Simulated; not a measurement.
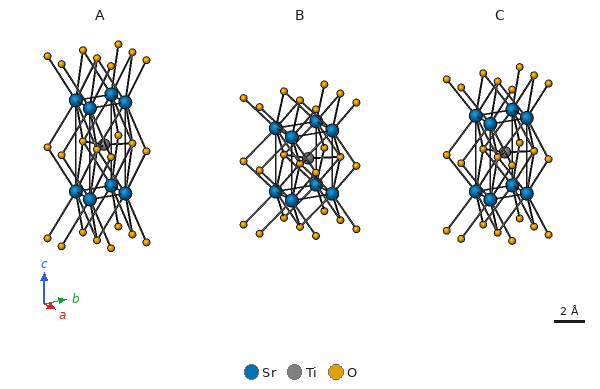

3 geometries from one relaxation of a crystal of SrTiO (a generated structure, set up in P-6m2), in shuffled order. Style: ball-and-stick. Shown: the cell of the calculation, slightly off an axis.

The calculation used DFT PBE, scalar-relativistic, plane waves, PAW. (plane-wave cutoff 420 eV; k-point mesh 12 × 12 × 10; occupations gaussian; smearing width 0.1 eV; collinear spin; cell and atoms relaxed; force threshold 0.01 eV/Å; at most 80 steps)

Order the frames from highest to lowest energy.

B, C, A. They are steps 0, 4, 21, at +1.289 eV per cell of the calculation, +0.462 eV per cell of the calculation relative to the last. No atom moves by more than 0.005 Å relative to the cell. The volume changes by +10.6 %, with a = b 3.942 → 3.456 Å (−12.3 %), c 4.351 → 6.261 Å (+43.9 %). Near-neighbour distances that change, for instance: Sr–Ti 3.148 → 3.712 Å, O–Sr 3.148 → 3.712 Å, Sr–Sr 3.942 → 3.456 Å, O–Ti 2.276 → 1.995 Å. The space group stays P-6m2 (No. 187). After 16 accepted moves (21 points after the start) the energy has fallen by 1.289 eV per cell of the calculation. All forces vanish by symmetry, so only the cell relaxes. The pressure goes from −2.38 to 0.01 GPa. The line search rejected the trial step at point 8 of the run, counted from 0. At 4 points the geometry stayed and the basis and grid were re-selected for the new cell (energy shift of 0.188 eV per cell of the calculation at most each time). The program noted that the starting moments weren't kept. The run took 17 min on 1 thread of Arm Neoverse V2 (shared host), peak memory 0.56 GiB.
